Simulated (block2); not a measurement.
# HO2 (hydroperoxy) at DMRG/STO-3G

What is the vertical electron affinity of HO2 (hydroperoxy) at DMRG/STO-3G? 

Program for the calculation: block2 0.5.4.

2 further runs of the same task are left out: 2 set aside as unsound or not needed.

## (1) Starting point

HO2 has 3 atoms, charge 0, and is taken as a doublet. As SMILES, `[O]O`. The coordinates come from a PBE0-D4/def2-TZVP relaxation.

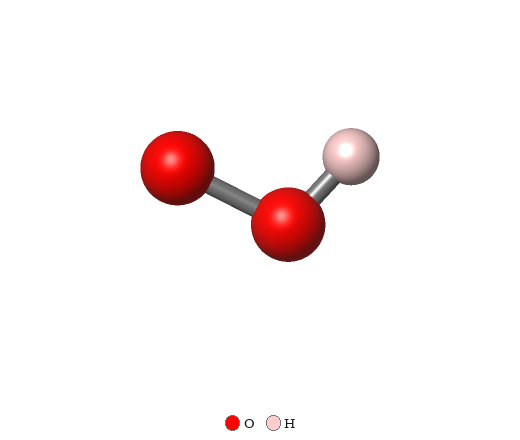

The structure, seen from a chosen angle (oxygen red, hydrogen pink).

## (2) A single-point energy at DMRG/STO-3G

File integrals.py:

```python
from pyscf import ao2mo, cc, dft, gto, mcscf, mp, scf
from pyscf.tools import fcidump

geom = """
O     -0.355150     0.941950    -0.088650
O     -0.244540    -0.359400    -0.172440
H      0.599690    -0.582550     0.261090
"""
mol = gto.M(
    atom=geom,
    basis="sto-3g",
    spin=1,
    verbose=3,
    max_memory=2000,
)
print("nao                      = %d" % (mol.nao))
mf = scf.ROHF(mol)
mf.conv_tol = 1e-10
mf.max_cycle = 200
mf.kernel()
if not mf.converged:
    mf = mf.newton().run(mf.mo_coeff, mf.mo_occ)
print(f"reference energy         = {mf.e_tot:.10f}")
ref = scf.UHF(mol).run(mf.make_rdm1(), conv_tol=1e-10)
pt = mp.MP2(ref, frozen=2).run()
mycc = cc.CCSD(ref, frozen=2)
mycc.max_cycle = 150
mycc.kernel()
print("MP2 total energy         = %.10f" % (pt.e_tot))
if mycc.converged:
    print("E(CCSD)                  = %.10f" % (mycc.e_tot))
    print(f"E(CCSD(T))               = {mycc.e_tot + mycc.ccsd_t():.10f}")
ks = dft.UKS(mol, xc="camb3lyp").set(conv_tol=1e-9, verbose=3).run(mf.make_rdm1())
if ks.converged:
    print("E(CAM-B3LYP)             = %.8f" % (ks.e_tot))
ks = dft.UKS(mol, xc="r2scan").set(conv_tol=1e-9, verbose=3).run(mf.make_rdm1())
if ks.converged:
    print(f"E(r2SCAN)                = {ks.e_tot:.8f}")
ks = dft.UKS(mol, xc="blyp").set(conv_tol=1e-9, verbose=3).run(mf.make_rdm1())
if ks.converged:
    print("E(BLYP)                  = %.8f" % (ks.e_tot))
ks = dft.UKS(mol, xc="b3lyp").set(conv_tol=1e-9, verbose=3).run(mf.make_rdm1())
if ks.converged:
    print("E(B3LYP)                 = %.8f" % (ks.e_tot))
occ_no, mo = mcscf.addons.make_natural_orbitals(mp.MP2(mf.to_uhf(), frozen=2).run())
mf.mo_coeff = mo
cas = mcscf.CASCI(mf, 9, 13)
h1, ecore = cas.get_h1eff()
fcidump.from_integrals("FCIDUMP", h1, cas.get_h2eff(), 9, 13, nuc=ecore, ms=1)
ci = mcscf.CASCI(mf, 9, (7, 6))
ci.fix_spin_(ss=0.75)
ci.fcisolver.conv_tol = 1e-10
ci.fcisolver.max_cycle = 200
ci.kernel()
print(f"E(FCI)                   = {ci.e_tot:.10f}")
```

File block.conf:

```
sym c1
orbitals FCIDUMP
nelec 13
spin 1
irrep 1
occ 2 2 2 2 2 2 1 0 0
cbias 0.1
schedule
0 50 1E-08 1E-04
2 100 1E-08 1E-05
6 100 1E-09 0.0
end
maxiter 12
sweep_tol 1E-06
fiedler
mem 2g
num_thrds 1
prefix ./tmp
outputlevel 1
onepdm
```

Command:

```sh
$ python integrals.py && block2main block.conf
```

Output:

```text
$ python integrals.py
[... 1 line left out ...]
converged SCF energy = -148.191956321692
[... 1 line left out ...]
converged SCF energy = -148.192914081334  <S^2> = 0.7534443  2S+1 = 2.0034413
[... 7 lines left out ...]
converged SCF energy = -148.77249747002  <S^2> = 0.75055921  2S+1 = 2.0005591
[... 3 lines left out ...]
converged SCF energy = -148.787870501925  <S^2> = 0.75039184  2S+1 = 2.0003918
[... 42 lines left out ...]
integral sym error =            0
[... 37 lines left out ...]
DMRG Energy = -148.276321706164595
[... 2 lines left out ...]
Build NPDM MPO | Nsites =     9 | Nmaxops =  2 | SymbolFree = T | Cutoff = 0.00e+00
 Site =     0 /     9 .. L =        4 R =        1 M =            0 Tmid = 0.000 T = 0.000
 Site =     1 /     9 .. L =        4 R =       17 M =           17 Tmid = 0.000 T = 0.000
 Site =     2 /     9 .. L =        4 R =       15 M =           15 Tmid = 0.000 T = 0.000
 Site =     3 /     9 .. L =        4 R =       13 M =           13 Tmid = 0.000 T = 0.000
 Site =     4 /     9 .. L =        4 R =       11 M =           11 Tmid = 0.000 T = 0.000
 Site =     5 /     9 .. L =        4 R =        9 M =            9 Tmid = 0.000 T = 0.000
 Site =     6 /     9 .. L =        4 R =        7 M =            7 Tmid = 0.000 T = 0.000
 Site =     7 /     9 .. L =        4 R =        5 M =            5 Tmid = 0.000 T = 0.000
 Site =     8 /     9 .. L =        1 R =        4 M =            4 Tmid = 0.000 T = 0.000
Ttotal =      0.000

Expectation | Direction = backward | BRA bond dimension =  100 | KET bond dimension =  100
Time elapsed =      0.026
NPDM Sorting | Nsites =     9 | Nmaxops =  2 | DotSite = 2 | SymbolFree = T | Compressed = T | LowMem = F | Mem = 648 B
Ttotal =      0.000

DMRG OCC =   1.997 1.998 1.995 1.965 1.973 1.951 1.034 0.055 0.032
```

Wall time 5.5 s (1 thread of AMD EPYC 7R43 (Zen 3), shared host); peak memory 0.18 GiB.

## (3) The singlet anion: the energy at DMRG/STO-3G

File integrals.py:

```python
from pyscf import ao2mo, cc, dft, gto, mcscf, mp, scf
from pyscf.tools import fcidump

geom = "mol.xyz"
mol = gto.M(
    atom=geom,
    basis="sto-3g",
    charge=-1,
    verbose=4,
    max_memory=2000,
)
print("basis functions: %d" % (mol.nao))
mf = scf.RHF(mol)
mf.conv_tol = 1e-10
mf.max_cycle = 200
mf.kernel()
if not mf.converged:
    mf = mf.newton().run(mf.mo_coeff, mf.mo_occ)
print(f"E(HF): {mf.e_tot:.10f}")
# MP2, CCSD and CCSD(T) with the same frozen core
ref = mf
pt = mp.MP2(ref, frozen=2).run()
mycc = cc.CCSD(ref, frozen=2)
mycc.max_cycle = 150
mycc.kernel()
print(f"E(MP2): {pt.e_tot:.10f}")
if mycc.converged:
    print("E(CCSD): %.10f" % (mycc.e_tot))
    print(f"CCSD(T) total energy: {mycc.e_tot + mycc.ccsd_t():.10f}")
    print(f"T1 diagnostic: {mycc.get_t1_diagnostic():.4f}")
# a few density functionals on the same geometry and basis
ks = dft.RKS(mol, xc="camb3lyp").set(conv_tol=1e-9, verbose=3).run()
if ks.converged:
    print("E(CAM-B3LYP): %.8f" % (ks.e_tot))
ks = dft.RKS(mol, xc="r2scan").set(conv_tol=1e-9, verbose=3).run()
if ks.converged:
    print("E(r2SCAN): %.8f" % (ks.e_tot))
ks = dft.RKS(mol, xc="blyp").set(conv_tol=1e-9, verbose=3).run()
if ks.converged:
    print("E(BLYP): %.8f" % (ks.e_tot))
ks = dft.RKS(mol, xc="b3lyp").set(conv_tol=1e-9, verbose=3).run()
if ks.converged:
    print(f"E(B3LYP): {ks.e_tot:.8f}")
# rotate to MP2 natural orbitals
occ_no, mo = mcscf.addons.make_natural_orbitals(mp.MP2(mf, frozen=2).run())
mf.mo_coeff = mo
# FCIDUMP for the DMRG program
cas = mcscf.CASCI(mf, 9, 14)
h1, ecore = cas.get_h1eff()
fcidump.from_integrals("FCIDUMP", h1, cas.get_h2eff(), 9, 14, nuc=ecore, ms=0)
# FCI check
ci = mcscf.CASCI(mf, 9, (7, 7))
ci.fix_spin_(ss=0)
ci.fcisolver.conv_tol = 1e-10
ci.fcisolver.max_cycle = 200
ci.kernel()
print(f"exact diagonalisation: {ci.e_tot:.10f}")
```

File block.conf:

```
sym c1
orbitals FCIDUMP
nelec 14
spin 0
irrep 1
occ 2 2 2 2 2 2 2 0 0
cbias 0.2
schedule
0 25 1E-08 1E-04
4 50 1E-08 1E-04
7 100 1E-08 1E-05
10 100 1E-09 0.0
end
maxiter 16
sweep_tol 1E-06
fiedler
mem 2g
num_thrds 1
prefix ./tmp
outputlevel 1
onepdm
```

Command:

```sh
$ python integrals.py && block2main block.conf
```

Output:

```text
$ python integrals.py

[INPUT] verbose = 4
[INPUT] num. atoms = 3
[INPUT] num. electrons = 18
[INPUT] charge = -1
[INPUT] spin (= nelec alpha-beta = 2S) = 0
[INPUT] symmetry False subgroup None
[INPUT] Mole.unit = angstrom
[INPUT] Symbol           X                Y                Z      unit          X                Y                Z       unit  Magmom
[INPUT]  1 O     -0.355150000000   0.941950000000  -0.088650000000 AA   -0.671136233139   1.780027523034  -0.167524220943 Bohr   0.0
[INPUT]  2 O     -0.244540000000  -0.359400000000  -0.172440000000 AA   -0.462113626501  -0.679167569169  -0.325864372920 Bohr   0.0
[INPUT]  3 H      0.599690000000  -0.582550000000   0.261090000000 AA    1.133249859640  -1.100859953865   0.493388593863 Bohr   0.0

[... 48 lines left out ...]
converged SCF energy = -147.9124009951
[... 34 lines left out ...]
CCSD converged
[... 15 lines left out ...]
converged SCF energy = -148.510825144546
[... 21 lines left out ...]
converged SCF energy = -148.509751944083
[... 26 lines left out ...]
sorting_mo_energy = False
[... 53 lines left out ...]
integral sym error =            0
[... 49 lines left out ...]
DMRG Energy = -147.975374414792839
[... 2 lines left out ...]
Build NPDM MPO | Nsites =     9 | Nmaxops =  2 | SymbolFree = T | Cutoff = 0.00e+00
 Site =     0 /     9 .. L =        4 R =        1 M =            0 Tmid = 0.000 T = 0.000
 Site =     1 /     9 .. L =        4 R =       17 M =           17 Tmid = 0.000 T = 0.000
 Site =     2 /     9 .. L =        4 R =       15 M =           15 Tmid = 0.000 T = 0.000
 Site =     3 /     9 .. L =        4 R =       13 M =           13 Tmid = 0.000 T = 0.000
 Site =     4 /     9 .. L =        4 R =       11 M =           11 Tmid = 0.000 T = 0.000
 Site =     5 /     9 .. L =        4 R =        9 M =            9 Tmid = 0.000 T = 0.000
 Site =     6 /     9 .. L =        4 R =        7 M =            7 Tmid = 0.000 T = 0.000
 Site =     7 /     9 .. L =        4 R =        5 M =            5 Tmid = 0.000 T = 0.000
 Site =     8 /     9 .. L =        1 R =        4 M =            4 Tmid = 0.000 T = 0.000
Ttotal =      0.000

Expectation | Direction = backward | BRA bond dimension =   68 | KET bond dimension =   68
Time elapsed =      0.018
NPDM Sorting | Nsites =     9 | Nmaxops =  2 | DotSite = 2 | SymbolFree = T | Compressed = T | LowMem = F | Mem = 648 B
Ttotal =      0.000

DMRG OCC =   1.999 1.998 1.997 1.997 1.992 1.973 1.969 0.036 0.038
```

Wall time 3.5 s (1 thread of AMD EPYC 7R43 (Zen 3), shared host); peak memory 0.18 GiB.

## (4) Outcome

At DMRG/STO-3G, 2 core orbitals frozen:

```
                                         quantity          value
                 run 1, DMRG/STO-3G: total energy  -148.27632 Eh
                      singlet anion: total energy  -147.97537 Eh
    singlet anion: T1 diagnostic of the CCSD step          0.009
vertical electron affinity (to the singlet anion)      -8.189 eV
```

What this shows: The anion lies 8.19 eV (189 kcal/mol) above the neutral: the electron isn't bound at this level, and such a value depends on the basis. Without diffuse functions anions come out too high. In a minimal basis such a difference can be off by several eV, whatever the method.
